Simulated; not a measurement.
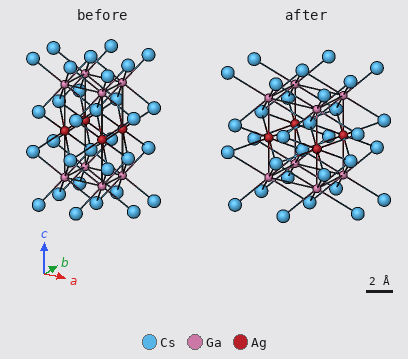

The structure of a crystal of Cs2GaAg (a generated structure, set up in P-3m1) (coarse preliminary run) before (left) and after (right) a relaxation, at one scale.

A ball-and-stick model of the cell of the calculation, seen slightly off an axis.

The calculation used DFT PBE, scalar-relativistic, plane waves, PAW. (plane-wave cutoff 420 eV; k-point mesh 6 × 6 × 2; occupations gaussian; smearing width 0.1 eV; no spin polarisation; cell and atoms relaxed; force threshold 0.04 eV/Å; at most 70 steps)

> Describe what moved and what it gained.

The energy falls by 372 meV per atom in 10 accepted moves (12 points after the start). Largest force component: 0.42 eV/Å at the start, 0.013 eV/Å at the end. The pressure goes from 7.04 to −0.02 GPa. At 2 points the geometry stayed and the basis and grid were re-selected for the new cell (energy shift of 22.1 meV per atom at most each time). The largest moves relative to the cell, 0.17 Å, are those of Cs atoms. Ag and Ga stay in place. The volume changes by +42.4 %, with a = b 4.672 → 6.034 Å (+29.2 %), c 7.569 → 6.462 Å (−14.6 %). Some distances before and after: Cs–Ga 3.301 → 3.920 Å, Ag–Ga 3.785 → 3.231 Å, Ag–Cs 3.289 → 3.767 Å. Bond angles that change, for instance: Cs–Ag–Cs 89.5° → 73.6°, Ag–Cs–Ag 90.5° → 106.4°, Cs–Ag–Cs 90.5° → 106.4°. The space group stays P-3m1 (No. 164).

Limits of the set-up: the k-point mesh may be coarse for a cell with partly filled bands.

Time and hardware: the PBE cell relaxation behind this (4 atoms in its input) took 79 s of wall time on one thread of Arm Neoverse V1, with a peak memory of 0.5 GiB. The command was `dft run input.yaml --threads 1 --pin off --max-ram 2048MiB --backend cpu --events-out ev --progress --plain --runs-dir out`. The host was shared, so the time is rough. The program was a development build.
